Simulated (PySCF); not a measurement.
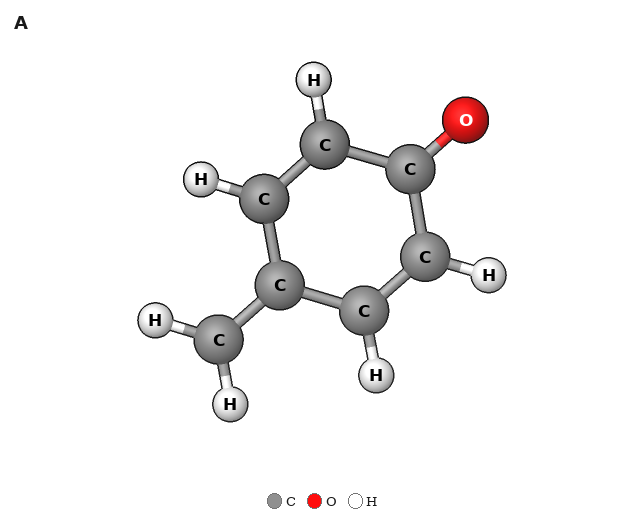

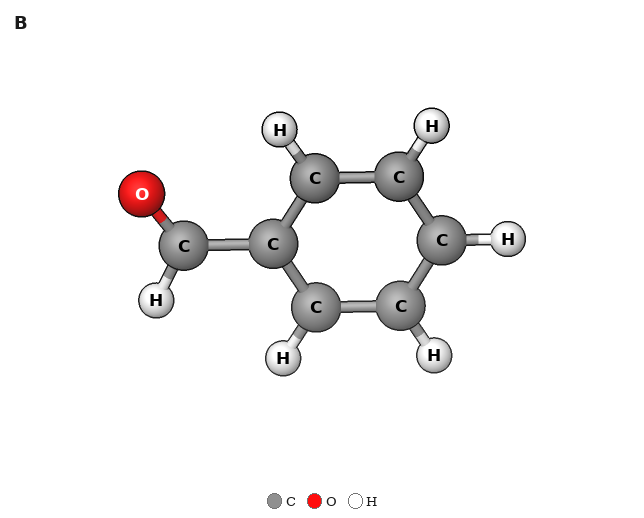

2 stationary structures of one formula. Geometries: PBE0-D3(BJ)/def2-SVP. Electronic energies: PBE0-D3(BJ)/def2-SVP (PySCF 2.14.0), without zero-point energy. No frequency run is at hand to confirm each as a minimum. Each is one conformer, not always the lowest.

### How are they related?

They are constitutional isomers of C7H6O: A `C=C1C=CC(=O)C=C1`, B `O=Cc1ccccc1`.

### Rank them by energy, lowest first.

B is lowest; A lies 97.5 kJ/mol above it.

Time and hardware: of two timed runs behind this (PBE0-D3(BJ)/def2-SVP geometry optimisation; inputs of 14 atoms), the shorter took 25 s of wall time and the longer 31 s, on one thread (processor not recorded).
